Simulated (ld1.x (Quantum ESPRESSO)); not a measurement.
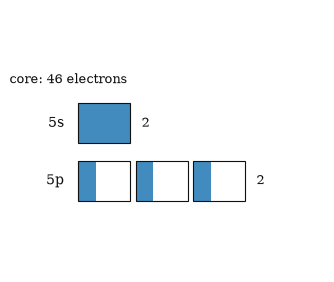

Figure 1. The valence shells of the reference configuration: a box for each of the 2l + 1 orbitals, shaded by the share of the shell that is filled, with the electron count at the right.

## Run report: Sn, pseudopotential generation (part 1 of 2)

- system: tin (Sn, Z = 50), core [Kr] 4d10, reference valence 5s2 5p2, valence charge 4.
- method: RRKJ potential, LDA (PZ), scalar-relativistic, made with ld1.x (Quantum ESPRESSO) 7.5

### The input
```
 &input
   title='Sn', zed=50., rel=1, dft='PZ', iswitch=3,
   config='[Kr] 4d10 5s2 5p2',
   nld=2, rlderiv=2.15, eminld=-3.0, emaxld=5.0, deld=0.02
 /
 &inputp
   pseudotype=2, tm=.false., rho0=0.02, lloc=0,
   nlcc=.true., new_core_ps=.true.,
   file_pseudopw='Sn.UPF', file_wfcaegen='ae.wfc', file_wfcncgen='nc.wfc', file_beta='beta', file_chi='chi'
 /
2
5P  2  1   2.00   0.00  1.75  1.75  0.0
5S  1  0   2.00   0.00  1.95  1.95  0.0
 &test
   configts(1)='5s2 5p2'
 /
```

### Input of the test run
```
 &input
   title='Sn', zed=50., rel=1, dft='PZ', iswitch=2,
   config='[Kr] 4d10 5s2 5p2'
 /
 &test
   file_pseudo='Sn.UPF', nconf=10,
   configts(1)='5s2 5p2',
   configts(2)='5s2 5p1',
   configts(3)='5s2 5p0',
   configts(4)='5s1 5p0',
   configts(5)='5s1 5p3',
   configts(6)='5s1 5p2',
   configts(7)='5s2 5p1.5',
   configts(8)='5s2 5p2.3',
   configts(9)='5s2 5p2', lsdts(9)=1,
   configts(10)='5s2 5p1', lsdts(10)=1
 /
```

Launched with:
```bash
ld1.x < Sn.in > Sn.out
```

### Log
```
     Program LD1 v.7.5
     --------------------------- All-electron run ----------------------------

     Sn
     scalar relativistic calculation

     atomic number is 50.00
     dft =PZ   lsd =0 sic =0 latt =0  beta=0.20 tr2=1.0E-14
     Exchange-correlation= PZ
                           (   1   1   0   0   0   0   0)
     mesh =1243 r(mesh) = 100.78374 a.u. xmin = -7.00 dx = 0.01250
     1 Ry =  13.60569312 eV, c = 137.03599908

     n l     nl                  e(Ry)          e(Ha)          e(eV)
     1 0     1S 1( 2.00)     -2130.0028     -1065.0014    -28980.1651
     2 0     2S 1( 2.00)      -321.6218      -160.8109     -4375.8869
     2 1     2P 1( 6.00)      -288.8968      -144.4484     -3930.6415
     3 0     3S 1( 2.00)       -62.0253       -31.0127      -843.8973
     3 1     3P 1( 6.00)       -51.3305       -25.6653      -698.3871
     4 0     4S 1( 2.00)        -9.8232        -4.9116      -133.6515
     4 1     4P 1( 6.00)        -6.5823        -3.2911       -89.5562
     3 2     3D 1(10.00)       -34.8160       -17.4080      -473.6958
     4 2     4D 1(10.00)        -1.9034        -0.9517       -25.8970
     5 0     5S 1( 2.00)        -0.7948        -0.3974       -10.8144
     5 1     5P 1( 2.00)        -0.2847        -0.1423        -3.8733

     final scf error:  1.7E-15 reached in  29 iterations

     Etot =  -12343.731820 Ry,   -6171.865910 Ha, -167945.027140 eV

     Ekin =   12884.626329 Ry,    6442.313164 Ha,  175304.271831 eV
     Encl =  -29860.145645 Ry,  -14930.072822 Ha, -406267.978248 eV
     Eh   =    4950.545965 Ry,    2475.272982 Ha,   67355.609190 eV
     Exc  =    -318.758469 Ry,    -159.379235 Ha,   -4336.929913 eV

     normalization and overlap integrals

     s(1S/1S) =  1.000000  <r> =   0.0291  <r2> =    0.0011  r(max) =   0.0188
     s(2S/2S) =  1.000000  <r> =   0.1256  <r2> =    0.0186  r(max) =   0.1068
     s(2P/2P) =  1.000000  <r> =   0.1096  <r2> =    0.0147  r(max) =   0.0853
     s(3S/3S) =  1.000000  <r> =   0.3399  <r2> =    0.1321  r(max) =   0.3090
     s(3P/3P) =  1.000000  <r> =   0.3381  <r2> =    0.1327  r(max) =   0.3013
     s(4S/4S) =  1.000000  <r> =   0.8183  <r2> =    0.7583  r(max) =   0.7412
     s(4P/4P) =  1.000000  <r> =   0.8858  <r2> =    0.8976  r(max) =   0.7890
     s(3D/3D) =  1.000000  <r> =   0.3148  <r2> =    0.1177  r(max) =   0.2498
     s(4D/4D) =  1.000000  <r> =   1.1011  <r2> =    1.4447  r(max) =   0.8829
     s(5S/5S) =  1.000000  <r> =   2.3836  <r2> =    6.4976  r(max) =   2.0147
     s(5P/5P) =  1.000000  <r> =   3.2208  <r2> =   12.1551  r(max) =   2.5548

     ------------------------ End of All-electron run ------------------------

     --------------------- Generating NC pseudopotential ---------------------

      Generating local pot.: lloc=0, matching radius rcloc =   1.9500

      Computing core charge for nlcc:

       r > 1.76 : true rho core
      Core charge pseudized with two Bessel functions
      Integrated core pseudo-charge :  12.83

      Wfc   5P  rcut= 1.756  Estimated cut-off energy=       54.21 Ry
      This function has    0 nodes for 0 < r <    1.756

     ------------------- End of pseudopotential generation -------------------

     --------------------------- All-electron run ----------------------------

     Sn
     scalar relativistic calculation

     atomic number is 50.00
     dft =PZ   lsd =0 sic =0 latt =0  beta=0.20 tr2=1.0E-14
     Exchange-correlation= PZ
                           (   1   1   0   0   0   0   0)
     mesh =1243 r(mesh) = 100.78374 a.u. xmin = -7.00 dx = 0.01250
     1 Ry =  13.60569312 eV, c = 137.03599908

     n l     nl                  e(Ry)          e(Ha)          e(eV)
     1 0     1S 1( 2.00)     -2130.0028     -1065.0014    -28980.1651
     2 0     2S 1( 2.00)      -321.6218      -160.8109     -4375.8869
     2 1     2P 1( 6.00)      -288.8968      -144.4484     -3930.6415
     3 0     3S 1( 2.00)       -62.0253       -31.0127      -843.8973
     3 1     3P 1( 6.00)       -51.3305       -25.6653      -698.3871
     4 0     4S 1( 2.00)        -9.8232        -4.9116      -133.6515
     4 1     4P 1( 6.00)        -6.5823        -3.2911       -89.5562
     3 2     3D 1(10.00)       -34.8160       -17.4080      -473.6958
     4 2     4D 1(10.00)        -1.9034        -0.9517       -25.8970
     5 0     5S 1( 2.00)        -0.7948        -0.3974       -10.8144
     5 1     5P 1( 2.00)        -0.2847        -0.1423        -3.8733

     final scf error:  1.7E-15 reached in  29 iterations

     Etot =  -12343.731820 Ry,   -6171.865910 Ha, -167945.027140 eV

     Ekin =   12884.626329 Ry,    6442.313164 Ha,  175304.271831 eV
     Encl =  -29860.145645 Ry,  -14930.072822 Ha, -406267.978248 eV
     Eh   =    4950.545965 Ry,    2475.272982 Ha,   67355.609190 eV
     Exc  =    -318.758469 Ry,    -159.379235 Ha,   -4336.929913 eV

     normalization and overlap integrals

     s(1S/1S) =  1.000000  <r> =   0.0291  <r2> =    0.0011  r(max) =   0.0188
     s(2S/2S) =  1.000000  <r> =   0.1256  <r2> =    0.0186  r(max) =   0.1068
     s(2P/2P) =  1.000000  <r> =   0.1096  <r2> =    0.0147  r(max) =   0.0853
     s(3S/3S) =  1.000000  <r> =   0.3399  <r2> =    0.1321  r(max) =   0.3090
     s(3P/3P) =  1.000000  <r> =   0.3381  <r2> =    0.1327  r(max) =   0.3013
     s(4S/4S) =  1.000000  <r> =   0.8183  <r2> =    0.7583  r(max) =   0.7412
     s(4P/4P) =  1.000000  <r> =   0.8858  <r2> =    0.8976  r(max) =   0.7890
     s(3D/3D) =  1.000000  <r> =   0.3148  <r2> =    0.1177  r(max) =   0.2498
     s(4D/4D) =  1.000000  <r> =   1.1011  <r2> =    1.4447  r(max) =   0.8829
     s(5S/5S) =  1.000000  <r> =   2.3836  <r2> =    6.4976  r(max) =   2.0147
     s(5P/5P) =  1.000000  <r> =   3.2208  <r2> =   12.1551  r(max) =   2.5548

     ------------------------ End of All-electron run ------------------------

     Computing logarithmic derivative in   2.15814
     Computing logarithmic derivative in   2.15814
     Computing the partial wave expansion
       no projector for channel:   0
     R is outside the sphere for l=    1 j= 0.00

     ---------------------- Testing the pseudopotential ----------------------

     Sn
     scalar relativistic calculation

     atomic number is 50.00   valence charge is  4.00
     dft =PZ   lsd =0 sic =0 latt =0  beta=0.20 tr2=1.0E-14
     mesh =1243 r(mesh) = 100.78374 xmin = -7.00 dx = 0.01250

     n l     nl             e AE (Ry)        e PS (Ry)    De AE-PS (Ry)
     1 0     5S   1( 2.00)       -0.79485       -0.79485        0.00000
     2 1     5P   1( 2.00)       -0.28469       -0.28468       -0.00000

     eps = 9.3E-16  iter = 16

     Etot =  -12343.731820 Ry,   -6171.865910 Ha, -167945.027140 eV
     Etotps =   -26.169090 Ry,     -13.084545 Ha,    -356.048614 eV

     Ekin =       2.237970 Ry,       1.118985 Ha,      30.449135 eV
     Encl =     -11.754791 Ry,      -5.877396 Ha,    -159.932080 eV
     Ehrt =       5.181084 Ry,       2.590542 Ha,      70.492233 eV
     Ecxc =     -21.740851 Ry,     -10.870426 Ha,    -295.799350 eV
     (Ecc =     -19.156141 Ry,      -9.578070 Ha,    -260.632570 eV)
     Epseu=      -0.092502 Ry,      -0.046251 Ha,      -1.258551 eV

     ---------------------- End of pseudopotential test ----------------------
```

### Output of the test run (extracts)
```
     ---------------------- Testing the pseudopotential ----------------------

     Sn
     scalar relativistic calculation

     atomic number is 50.00   valence charge is  4.00
     dft =PZ   lsd =0 sic =0 latt =0  beta=0.20 tr2=1.0E-14
     mesh =1243 r(mesh) = 100.78374 xmin = -7.00 dx = 0.01250

     n l     nl             e AE (Ry)        e PS (Ry)    De AE-PS (Ry)
     1 0     5S   1( 2.00)       -0.79485       -0.79485        0.00000
     2 1     5P   1( 2.00)       -0.28469       -0.28468       -0.00000

     eps = 3.0E-15  iter = 20

     Etot =  -12343.731820 Ry,   -6171.865910 Ha, -167945.027140 eV
     Etotps =   -26.169090 Ry,     -13.084545 Ha,    -356.048609 eV

     Ekin =       2.237970 Ry,       1.118985 Ha,      30.449139 eV
     Encl =     -11.754791 Ry,      -5.877396 Ha,    -159.932080 eV
     Ehrt =       5.181084 Ry,       2.590542 Ha,      70.492233 eV
     Ecxc =     -21.740851 Ry,     -10.870426 Ha,    -295.799350 eV
     (Ecc =     -19.156141 Ry,      -9.578070 Ha,    -260.632570 eV)
     Epseu=      -0.092502 Ry,      -0.046251 Ha,      -1.258551 eV

     ---------------------- End of pseudopotential test ----------------------

     ---------------------- Testing the pseudopotential ----------------------

     Sn
     scalar relativistic calculation

     atomic number is 50.00   valence charge is  4.00
     dft =PZ   lsd =0 sic =0 latt =0  beta=0.20 tr2=1.0E-14
     mesh =1243 r(mesh) = 100.78374 xmin = -7.00 dx = 0.01250

     n l     nl             e AE (Ry)        e PS (Ry)    De AE-PS (Ry)
     1 0     5S   1( 2.00)       -1.33488       -1.33750        0.00262
     2 1     5P   1( 1.00)       -0.77361       -0.77513        0.00152

     eps = 1.2E-16  iter =  9

     Etot =  -12343.210118 Ry,   -6171.605059 Ha, -167937.929014 eV
     Etotps =   -25.646734 Ry,     -12.823367 Ha,    -348.941590 eV
     dEtot_ae =       0.521703 Ry
     dEtot_ps =       0.522356 Ry,   Delta E=      -0.000654 Ry

     Ekin =       1.852272 Ry,       0.926136 Ha,      25.201443 eV
     Encl =      -9.402397 Ry,      -4.701199 Ha,    -127.926130 eV
     Ehrt =       3.260271 Ry,       1.630135 Ha,      44.358244 eV
     Ecxc =     -21.298363 Ry,     -10.649181 Ha,    -289.778989 eV
     (Ecc =     -19.156141 Ry,      -9.578070 Ha,    -260.632570 eV)
     Epseu=      -0.058517 Ry,      -0.029258 Ha,      -0.796159 eV

     ---------------------- End of pseudopotential test ----------------------

     ---------------------- Testing the pseudopotential ----------------------

     Sn
     scalar relativistic calculation

     atomic number is 50.00   valence charge is  4.00
     dft =PZ   lsd =0 sic =0 latt =0  beta=0.20 tr2=1.0E-14
     mesh =1243 r(mesh) = 100.78374 xmin = -7.00 dx = 0.01250

     n l     nl             e AE (Ry)        e PS (Ry)    De AE-PS (Ry)
     1 0     5S   1( 2.00)       -1.95023       -1.96091        0.01068  !
     2 1     5P   1( 0.00)       -1.33277       -1.34046        0.00769  !

     eps = 5.0E-16  iter =  7

     Etot =  -12342.161717 Ry,   -6171.080858 Ha, -167923.664793 eV
     Etotps =   -24.594043 Ry,     -12.297021 Ha,    -334.618996 eV
     dEtot_ae =       1.570104 Ry
     dEtot_ps =       1.575048 Ry,   Delta E=      -0.004944 Ry

     Ekin =       1.204731 Ry,       0.602366 Ha,      16.391202 eV
     Encl =      -6.669994 Ry,      -3.334997 Ha,     -90.749894 eV
     Ehrt =       1.631142 Ry,       0.815571 Ha,      22.192820 eV
     Ecxc =     -20.759922 Ry,     -10.379961 Ha,    -282.453124 eV
     (Ecc =     -19.156141 Ry,      -9.578070 Ha,    -260.632570 eV)

     ---------------------- End of pseudopotential test ----------------------

     ---------------------- Testing the pseudopotential ----------------------

     Sn
     scalar relativistic calculation

     atomic number is 50.00   valence charge is  4.00
     dft =PZ   lsd =0 sic =0 latt =0  beta=0.20 tr2=1.0E-14
     mesh =1243 r(mesh) = 100.78374 xmin = -7.00 dx = 0.01250

     n l     nl             e AE (Ry)        e PS (Ry)    De AE-PS (Ry)
     1 0     5S   1( 1.00)       -2.67965       -2.71191        0.03225  !
     2 1     5P   1( 0.00)       -1.99607       -2.02217        0.02609  !

     eps = 5.2E-15  iter =  4

     Etot =  -12339.850130 Ry,   -6169.925065 Ha, -167892.214057 eV
     Etotps =   -22.261629 Ry,     -11.130815 Ha,    -302.884899 eV
     dEtot_ae =       3.881690 Ry
     dEtot_ps =       3.907461 Ry,   Delta E=      -0.025771 Ry

     Ekin =       0.673694 Ry,       0.336847 Ha,       9.166079 eV
     Encl =      -3.379055 Ry,      -1.689528 Ha,     -45.974389 eV
     Ehrt =       0.427592 Ry,       0.213796 Ha,       5.817682 eV
     Ecxc =     -19.983860 Ry,      -9.991930 Ha,    -271.894271 eV
     (Ecc =     -19.156141 Ry,      -9.578070 Ha,    -260.632570 eV)

     ---------------------- End of pseudopotential test ----------------------

     ---------------------- Testing the pseudopotential ----------------------

     Sn
     scalar relativistic calculation

     atomic number is 50.00   valence charge is  4.00
     dft =PZ   lsd =0 sic =0 latt =0  beta=0.20 tr2=1.0E-14
     mesh =1243 r(mesh) = 100.78374 xmin = -7.00 dx = 0.01250

     n l     nl             e AE (Ry)        e PS (Ry)    De AE-PS (Ry)
     1 0     5S   1( 1.00)       -0.85910       -0.86119        0.00209
     2 1     5P   1( 3.00)       -0.32957       -0.33020        0.00063

     eps = 5.4E-15  iter = 16

     Etot =  -12343.211848 Ry,   -6171.605924 Ha, -167937.952552 eV
     Etotps =   -25.648337 Ry,     -12.824168 Ha,    -348.963396 eV
     dEtot_ae =       0.519973 Ry
     dEtot_ps =       0.520754 Ry,   Delta E=      -0.000781 Ry

     Ekin =       2.511598 Ry,       1.255799 Ha,      34.172035 eV
     Encl =     -11.385264 Ry,      -5.692632 Ha,    -154.904404 eV
     Ehrt =       4.969858 Ry,       2.484929 Ha,      67.618363 eV
     Ecxc =     -21.594186 Ry,     -10.797093 Ha,    -293.803864 eV
     (Ecc =     -19.156141 Ry,      -9.578070 Ha,    -260.632570 eV)
     Epseu=      -0.150343 Ry,      -0.075172 Ha,      -2.045527 eV

     ---------------------- End of pseudopotential test ----------------------
```

(Continued in part 2.) Outcome of the run: generated, with a ghost state.

Cost: the calculation behind this needed 1.8 s (wall time) on one thread (processor not recorded).
